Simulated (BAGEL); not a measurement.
**CH4AlNO (SMILES C1[NH][AlH][O]1), step by step**

Aim: a single-point energy (HF/def2-SVP), then the energy (NEVPT2(2,2)/def2-SVP), then the energy (CASPT2(2,2)/def2-SVP) of CH4AlNO. 

Program for the calculation: BAGEL 1.2.2.

2 further runs of the same task are left out: 2 set aside as unsound or not needed.

### Step 1. The molecule

The species is CH4AlNO (8 atoms), meant as a singlet with charge 0. As SMILES, `C1[NH][AlH][O]1`. The coordinates come from a PBE0-D4/def2-TZVP relaxation.

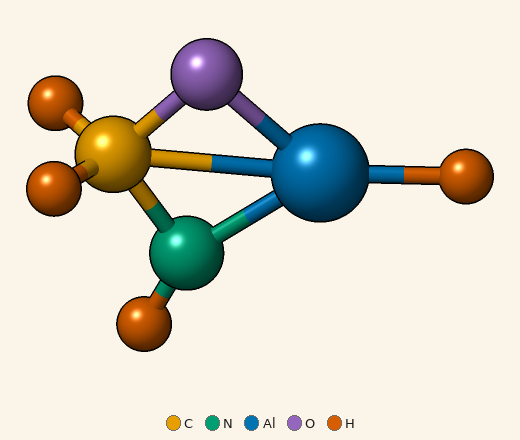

Viewed from a chosen angle; carbon amber, nitrogen teal, aluminium blue, oxygen purple, hydrogen orange.

### Step 2. The energy at HF/def2-SVP (density fitting with svp-jkfit) (run 1)

Contents of job.json:

```json
{ "bagel": [

{
  "title": "molecule",
  "basis": "svp",
  "df_basis": "svp-jkfit",
  "angstrom": true,
  "geometry": [
    { "atom": "C", "xyz": [      -0.253991,       0.762011,      -0.439990 ] },
    { "atom": "N", "xyz": [       0.576909,       0.253111,       0.654710 ] },
    { "atom": "Al", "xyz": [       0.036109,      -1.359489,       0.209110 ] },
    { "atom": "O", "xyz": [      -0.820491,      -0.429089,      -0.974990 ] },
    { "atom": "H", "xyz": [       0.332409,       1.276911,      -1.213490 ] },
    { "atom": "H", "xyz": [      -1.052491,       1.431011,      -0.090690 ] },
    { "atom": "H", "xyz": [       1.107700,       0.887000,       1.221500 ] },
    { "atom": "H", "xyz": [       0.166009,      -2.878589,       0.578010 ] }
  ]
},

{ "title": "hf" },

{ "title": "print", "file": "orbitals.molden", "orbitals": true }

]}
```

Started as:

```sh
$ BAGEL_NUM_THREADS=1 BAGEL job.json > job.out
```

Output:

```text
* using 1 threads per process

  ===============================================================
  ===============================================================

  *** Geometry ***

  { "atom" : "C", "xyz" : [     -0.479973,      1.439992,     -0.831461 ] },
  { "atom" : "N", "xyz" : [      1.090200,      0.478310,      1.237223 ] },
  { "atom" : "Al", "xyz" : [      0.068236,     -2.569062,      0.395161 ] },
  { "atom" : "O", "xyz" : [     -1.550503,     -0.810861,     -1.842464 ] },
  { "atom" : "H", "xyz" : [      0.628162,      2.413012,     -2.293164 ] },
  { "atom" : "H", "xyz" : [     -1.988920,      2.704219,     -0.171379 ] },
  { "atom" : "H", "xyz" : [      2.093250,      1.676187,      2.308300 ] },
  { "atom" : "H", "xyz" : [      0.313712,     -5.439745,      1.092281 ] },

  Number of auxiliary basis functions:      429

  Since a DF basis is specified, we compute 2- and 3-index integrals:
    o Being stored without compression. Storage requirement is 0.022 GB

  Number of basis functions:       80
  Number of electrons      :       38

    * METHOD: MOLECULE                             0.16

  *** RHF ***

  === Nuclear Repulsion ===
   159.5582353334

      * DIIS with orbital gradients will be used.

  === RHF iteration (svp) ===
      0       -410.99239791          0.02155983           0.05
      1       -411.15873676          0.01439527           0.05
      2       -411.24625171          0.00151907           0.05
      3       -411.24773496          0.00058224           0.05
      4       -411.24789174          0.00012309           0.04
      5       -411.24790185          0.00002376           0.05
      6       -411.24790256          0.00000963           0.05
      7       -411.24790265          0.00000344           0.04
      8       -411.24790266          0.00000121           0.04
      9       -411.24790266          0.00000051           0.04
     10       -411.24790266          0.00000018           0.04
     11       -411.24790266          0.00000008           0.05
     12       -411.24790266          0.00000002           0.05
     13       -411.24790266          0.00000001           0.05
    * SCF iteration converged.

    * Permanent dipole moment:
           (   -0.550214,     0.030183,    -0.682000) a.u.

    * METHOD: HF                                   0.77

    * METHOD: PRINT                                0.01

  ===============================================================
```

It took 1.1 s on 1 thread of Arm Neoverse V2, shared host.

### Step 3. A single-point energy at NEVPT2(2,2)/def2-SVP (density fitting with svp-jkfit) (run 2)

Contents of nevpt2.json:

```json
{ "bagel": [

{
  "title": "molecule",
  "basis": "svp",
  "df_basis": "svp-jkfit",
  "angstrom": true,
  "geometry": [
    { "atom": "C", "xyz": [   -0.253991,    0.762011,   -0.439990 ] },
    { "atom": "N", "xyz": [    0.576909,    0.253111,    0.654710 ] },
    { "atom": "Al", "xyz": [    0.036109,   -1.359489,    0.209110 ] },
    { "atom": "O", "xyz": [   -0.820491,   -0.429089,   -0.974990 ] },
    { "atom": "H", "xyz": [    0.332409,    1.276911,   -1.213490 ] },
    { "atom": "H", "xyz": [   -1.052491,    1.431011,   -0.090690 ] },
    { "atom": "H", "xyz": [    1.107700,    0.887000,    1.221500 ] },
    { "atom": "H", "xyz": [    0.166009,   -2.878589,    0.578010 ] }
  ]
},
{ "title": "hf" },
{ "title": "nevpt2", "nstate": 1, "nact": 2, "nclosed": 18, "active": [12, 24], "maxiter": 200, "natocc": true, "ncore": 8 },
{ "title": "print", "file": "orbitals.molden", "orbitals": true }

]}
```

Started as:

```sh
$ BAGEL_NUM_THREADS=1 BAGEL nevpt2.json > nevpt2.out
```

Output:

```text
* using 1 threads per process

  ===============================================================
  ===============================================================

  *** Geometry ***

  { "atom" : "C", "xyz" : [     -0.479973,      1.439992,     -0.831461 ] },
  { "atom" : "N", "xyz" : [      1.090200,      0.478310,      1.237223 ] },
  { "atom" : "Al", "xyz" : [      0.068236,     -2.569062,      0.395161 ] },
  { "atom" : "O", "xyz" : [     -1.550503,     -0.810861,     -1.842464 ] },
  { "atom" : "H", "xyz" : [      0.628162,      2.413012,     -2.293164 ] },
  { "atom" : "H", "xyz" : [     -1.988920,      2.704219,     -0.171379 ] },
  { "atom" : "H", "xyz" : [      2.093250,      1.676187,      2.308300 ] },
  { "atom" : "H", "xyz" : [      0.313712,     -5.439745,      1.092281 ] },

  Number of auxiliary basis functions:      429

  Since a DF basis is specified, we compute 2- and 3-index integrals:
    o Being stored without compression. Storage requirement is 0.022 GB

  Number of basis functions:       80
  Number of electrons      :       38

    * METHOD: MOLECULE                             0.16

  *** RHF ***

  === Nuclear Repulsion ===
   159.5582353334

      * DIIS with orbital gradients will be used.

  === RHF iteration (svp) ===
      0       -410.99239791          0.02155983           0.05
      1       -411.15873676          0.01439527           0.04
      2       -411.24625171          0.00151907           0.04
      3       -411.24773496          0.00058224           0.04
      4       -411.24789174          0.00012309           0.04
      5       -411.24790185          0.00002376           0.05
      6       -411.24790256          0.00000963           0.04
      7       -411.24790265          0.00000344           0.04
      8       -411.24790266          0.00000121           0.04
      9       -411.24790266          0.00000051           0.04
     10       -411.24790266          0.00000018           0.04
     11       -411.24790266          0.00000008           0.04
     12       -411.24790266          0.00000002           0.04
     13       -411.24790266          0.00000001           0.04
    * SCF iteration converged.

    * Permanent dipole moment:
           (   -0.550214,     0.030183,    -0.682000) a.u.

    * METHOD: HF                                   0.75

    * freezing 8 orbitals
  ---------------------------
      CASSCF calculation
  ---------------------------

    ==== Active orbitals : =====
         Orbital 12
         Orbital 24
    ============================

    * nstate   :      1
    * nclosed  :     18
    * nact     :      2
    * nvirt    :     60
  === CASSCF iteration (svp) ===

    * Using the second-order algorithm

      0  0      -411.24814076     7.19e-05      0.02

      1  0      -411.25693899     1.06e-03      0.23

      2  0      -411.26352839     4.89e-04      0.26

      3  0      -411.26470312     9.61e-05      0.29

      4  0      -411.26472966     2.93e-05      0.29

      5  0      -411.26473019     8.78e-06      0.29

      6  0      -411.26473021     2.64e-06      0.30

      7  0      -411.26473021     7.75e-07      0.30

      8  0      -411.26473021     2.23e-07      0.28

      9  0      -411.26473021     6.39e-08      0.27

     10  0      -411.26473021     1.82e-08      0.24

     11  0      -411.26473021     5.18e-09      0.23

    * Second-order optimization converged. *

     guess   0:   closed 1.                   open ..

  === FCI iteration ===

      0  0      -411.24771227     9.41e-02      0.00
      1  0      -411.26472290     1.49e-03      0.00
      2  0 *    -411.26473021     3.85e-16      0.00

     * ci vector, state   0, <S^2> = 0.0000
       2.     0.9959338682
       .2    -0.0900873470

  === DF-NEVPT2 calculation ===

    * 3-index integral transformation done
    * assembly done

      NEVPT2 correlation energy:   -0.5274294969      0.13

          (+0)     -0.4582668599
          (+0)'    -0.0256981235
          (+1)     -0.0045830613
          (+1)'    -0.0000000000
          (+2)     -0.0002352990
          (-1)     -0.0301436676
          (-1)'     0.0000000000
          (-2)     -0.0085024857

      NEVPT2 total energy:       -411.7921597095

    * METHOD: NEVPT2                               3.32

    * METHOD: PRINT                                0.01

  ===============================================================
```

Run time: 4.5 s. Hardware: 1 thread of Arm Neoverse V2, shared host.

### Step 4. A single-point energy at CASPT2(2,2)/def2-SVP (density fitting with svp-jkfit) (run 3)

Contents of input.json:

```json
{ "bagel" : [

{
  "title" : "molecule",
  "basis" : "svp",
  "df_basis" : "svp-jkfit",
  "angstrom" : "true",
  "geometry" : [
    { "atom" : "C", "xyz" : [      -0.253991,       0.762011,      -0.439990 ] },
    { "atom" : "N", "xyz" : [       0.576909,       0.253111,       0.654710 ] },
    { "atom" : "Al", "xyz" : [       0.036109,      -1.359489,       0.209110 ] },
    { "atom" : "O", "xyz" : [      -0.820491,      -0.429089,      -0.974990 ] },
    { "atom" : "H", "xyz" : [       0.332409,       1.276911,      -1.213490 ] },
    { "atom" : "H", "xyz" : [      -1.052491,       1.431011,      -0.090690 ] },
    { "atom" : "H", "xyz" : [       1.107700,       0.887000,       1.221500 ] },
    { "atom" : "H", "xyz" : [       0.166009,      -2.878589,       0.578010 ] }
  ]
},

{ "title" : "hf" },

{ "title" : "casscf", "nstate" : 1, "nact" : 2, "nclosed" : 18, "active" : [12, 24], "maxiter" : 200, "natocc" : "true" },

{ "title" : "print", "file" : "orbitals.molden", "orbitals" : "true" },

{ "title" : "smith", "method" : "caspt2", "ms" : "true", "xms" : "true", "sssr" : "true", "shift" : 0.2, "shift_imag" : "true", "ncore" : 8 }

]}
```

Started as:

```sh
$ BAGEL_NUM_THREADS=1 BAGEL input.json > input.out
```

Output:

```text
* using 1 threads per process

  ===============================================================
  ===============================================================

  *** Geometry ***

  { "atom" : "C", "xyz" : [     -0.479973,      1.439992,     -0.831461 ] },
  { "atom" : "N", "xyz" : [      1.090200,      0.478310,      1.237223 ] },
  { "atom" : "Al", "xyz" : [      0.068236,     -2.569062,      0.395161 ] },
  { "atom" : "O", "xyz" : [     -1.550503,     -0.810861,     -1.842464 ] },
  { "atom" : "H", "xyz" : [      0.628162,      2.413012,     -2.293164 ] },
  { "atom" : "H", "xyz" : [     -1.988920,      2.704219,     -0.171379 ] },
  { "atom" : "H", "xyz" : [      2.093250,      1.676187,      2.308300 ] },
  { "atom" : "H", "xyz" : [      0.313712,     -5.439745,      1.092281 ] },

  Number of auxiliary basis functions:      429

  Since a DF basis is specified, we compute 2- and 3-index integrals:
    o Being stored without compression. Storage requirement is 0.022 GB

  Number of basis functions:       80
  Number of electrons      :       38

    * METHOD: MOLECULE                             0.16

  *** RHF ***

  === Nuclear Repulsion ===
   159.5582353334

      * DIIS with orbital gradients will be used.

  === RHF iteration (svp) ===
      0       -410.99239791          0.02155983           0.05
      1       -411.15873676          0.01439527           0.05
      2       -411.24625171          0.00151907           0.06
      3       -411.24773496          0.00058224           0.05
      4       -411.24789174          0.00012309           0.05
      5       -411.24790185          0.00002376           0.05
      6       -411.24790256          0.00000963           0.05
      7       -411.24790265          0.00000344           0.05
      8       -411.24790266          0.00000121           0.05
      9       -411.24790266          0.00000051           0.05
     10       -411.24790266          0.00000018           0.05
     11       -411.24790266          0.00000008           0.05
     12       -411.24790266          0.00000002           0.05
     13       -411.24790266          0.00000001           0.05
    * SCF iteration converged.

    * Permanent dipole moment:
           (   -0.550214,     0.030183,    -0.682000) a.u.

    * METHOD: HF                                   0.82

  ---------------------------
      CASSCF calculation
  ---------------------------

    ==== Active orbitals : =====
         Orbital 12
         Orbital 24
    ============================

    * nstate   :      1
    * nclosed  :     18
    * nact     :      2
    * nvirt    :     60
  === CASSCF iteration (svp) ===

    * Using the second-order algorithm

      0  0      -411.24814076     7.19e-05      0.02

      1  0      -411.25693899     1.06e-03      0.24

      2  0      -411.26352839     4.89e-04      0.27

      3  0      -411.26470312     9.61e-05      0.31

      4  0      -411.26472966     2.93e-05      0.31

      5  0      -411.26473019     8.78e-06      0.31

      6  0      -411.26473021     2.64e-06      0.32

      7  0      -411.26473021     7.75e-07      0.33

      8  0      -411.26473021     2.23e-07      0.31

      9  0      -411.26473021     6.39e-08      0.29

     10  0      -411.26473021     1.82e-08      0.26

     11  0      -411.26473021     5.18e-09      0.24

    * Second-order optimization converged. *

     guess   0:   closed 1.                   open ..

  === FCI iteration ===

      0  0      -411.24771227     9.41e-02      0.00
      1  0      -411.26472290     1.49e-03      0.00
      2  0 *    -411.26473021     3.85e-16      0.00

     * ci vector, state   0, <S^2> = 0.0000
       2.     0.9959338682
       .2    -0.0900873470

    * METHOD: CASSCF                               3.32

    * METHOD: PRINT                                0.01

  === SMITH program ===

    * freezing 8 orbitals

    * Approximate memory requirement for SMITH calulation per MPI process:
      o Storage requirement for T-amplitude, lambda, and residual is 0.01 GB
      o Storage requirement for MO integrals is 0.00 GB
    * Calculating and saving rdm4f

    * Zeroth order energy : state  0       -1.4510583303

    * CASPT2 iteration is performed using orthogonal basis

      -------------------------------------------  CASPT2 iteration  ---------------------------------------------------
       #      aibj      arbs      arbi      airj      risj      airs      arst      rist         Etot      error   time
      ------------------------------------------------------------------------------------------------------------------

       0  -0.45786  -0.01003  -0.03098  -0.00519  -0.00033  -0.02209  -0.00000  -0.00000   -0.5264722  0.0023923   0.06
       1  -0.45825  -0.01010  -0.03117  -0.00537  -0.00037  -0.02287  -0.00000  -0.00000   -0.5281399  0.0004419   0.05
       2  -0.45831  -0.01011  -0.03114  -0.00538  -0.00038  -0.02290  -0.00000  -0.00000   -0.5282201  0.0000997   0.05
       3  -0.45831  -0.01011  -0.03114  -0.00537  -0.00038  -0.02291  -0.00000  -0.00000   -0.5282232  0.0000244   0.05
       4  -0.45830  -0.01011  -0.03114  -0.00537  -0.00038  -0.02291  -0.00000  -0.00000   -0.5282235  0.0000066   0.05
       5  -0.45830  -0.01011  -0.03114  -0.00537  -0.00038  -0.02291  -0.00000  -0.00000   -0.5282235  0.0000014   0.06
       6  -0.45830  -0.01011  -0.03114  -0.00537  -0.00038  -0.02291   0.00000  -0.00000   -0.5282235  0.0000004   0.06

      ------------------------------------------------------------------------------------------------------------------

    * CASPT2 energy : state  0     -411.7953185952
        w/o shift correction       -411.7929536849
        reference weight              0.8598807395

    * METHOD: SMITH                                0.54

  ===============================================================
```

It took 5.1 s on 1 thread of Arm Neoverse V2, shared host; peak memory 0.16 GiB.

### Step 5. Results

| quantity | value |
| --- | --- |
| run 1, HF/def2-SVP: total energy | -411.24790 Eh |
| run 1, HF/def2-SVP: dipole moment | 2.23 D |
| run 1, HF/def2-SVP: HOMO energy | -10.08 eV |
| run 1, HF/def2-SVP: LUMO energy | 2.56 eV |
| run 1, HF/def2-SVP: HOMO–LUMO gap | 12.64 eV |
| run 2, NEVPT2(2,2)/def2-SVP: total energy | -411.79216 Eh |
| run 3, CASPT2(2,2)/def2-SVP: total energy | -411.79532 Eh |
